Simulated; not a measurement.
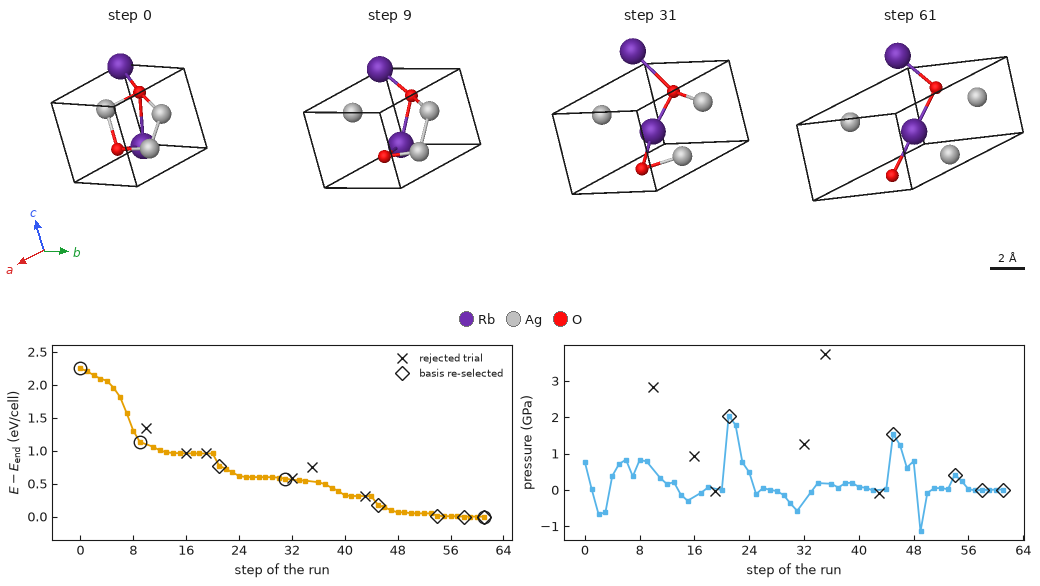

Frames of a relaxation of solid RbAg3O2 (built on the PrCu3Pd2-44 type type), marked on the history of the run. Style: ball-and-stick. Shown: the cell of the calculation, from a free direction.

Case: shaken.

Level of theory: DFT, PBEsol, plane waves, PAW.

The input:
```yaml
crystal:
  lattice:
    - [-2.8873133779, 3.0800825106, 2.8139587093]
    - [2.8863589416, -3.1389843311, 2.8759648446]
    - [2.8503298977, 3.1046339491, -2.8769123082]
  atoms:
    - { symbol: Rb, position: [0.0410538216, 0.0308706554, -0.0047595242] }
    - { symbol: Ag, position: [0.6055299534, 0.3407524549, 0.7470666694] }
    - { symbol: Ag, position: [0.5847362495, 0.8367109403, 0.2672195876] }
    - { symbol: Ag, position: [0.2069850327, 0.6946213142, 0.5129419434] }
    - { symbol: O, position: [0.6823415511, 0.4407816183, 0.2848072363] }
    - { symbol: O, position: [0.1862188013, 0.4127910116, 0.7597622994] }
kpoints:
  mp_grid: { grid: [4, 4, 4] }
hamiltonian:
  xc: pbesol
scf:
  occupations: { method: fermi_dirac, width: 0.05 }
relax:
  f_tol: 0.01
  cell: {}
  max_steps: 120
```

Command:
```bash
dft run input.yaml --threads 2 --pin off --max-ram 2211MiB --backend cpu --events-out ev --progress --plain --runs-dir out
```

Q: Describe the path.

A: Over 50 accepted moves (61 points after the start) the energy falls by 2.249 eV per cell of the calculation. The largest force component goes from 0.86 to 0.0015 eV/Å. Pressure: 0.77 GPa at the start and 0.01 GPa at the end. The line search rejected the trial steps at points 10, 16, 19, 32, 35, 43 of the run, counted from 0. At 5 points the geometry stayed and the basis and grid were re-selected for the new cell (energy shift of 0.186 eV per cell of the calculation at most each time). The atom that moves furthest relative to the cell is Ag2 (1.72 Å along [2 −1 1]). Largest moves by element: Ag 1.72 Å, Rb 1.25 Å, O 1.21 Å. The volume changes by +11.2 %, with a 5.074 → 7.578 Å (+49.4 %), b 5.143 → 6.757 Å (+31.4 %), c 5.103 → 4.765 Å (−6.6 %), α 111.9° → 99.8°, β 105.1° → 105.6°, γ 112.3° → 141.7°. Near-neighbour distances that change, for instance: Ag2–O6 2.307 → 5.637 Å, Rb1–O6 5.967 → 3.010 Å, Rb1–O5 5.620 → 3.010 Å, Rb1–Ag4 3.575 → 5.904 Å. New near contacts form, among them: Ag2–O6 (another periodic image) (2.81 → 2.05 Å), Rb1–O5 (another periodic image) (3.91 → 3.01 Å), Rb1–O5 (another periodic image) (5.62 → 3.01 Å), Rb1–O6 (another periodic image) (5.97 → 3.01 Å). Near contacts open, among them: Ag2–O6 (2.31 → 5.64 Å), Ag3–O5 (2.30 → 3.91 Å), Rb1–O5 (3.13 → 4.97 Å), Rb1–O6 (3.39 → 5.45 Å). Among the angles between lasting bonds that change: O5–Rb1–O6 80.2° → 180.0°, Rb1–O5–Ag4 169.4° → 84.6°, Rb1–O5–Ag2 85.4° → 151.4°. The space group (tolerance 0.01 Å) goes from P1 (No. 1) to C2/m (No. 12). The run took 7.2 min on 2 threads of Intel(R) Xeon(R) Platinum 8488C (Sapphire Rapids), with other jobs on the host, peak memory 0.55 GiB. Energy changes below include the shifts from bases selected anew. From step 0 to 9: Ag2 moves most (0.83 Å), volume +3.8 %, energy −1.116 eV per cell of the calculation. From step 9 to 31: Rb1 moves most (1.04 Å), volume +7.5 %, energy −0.558 eV per cell of the calculation. From step 31 to 61: O5 moves most (0.52 Å), volume −0.3 %, energy −0.575 eV per cell of the calculation.
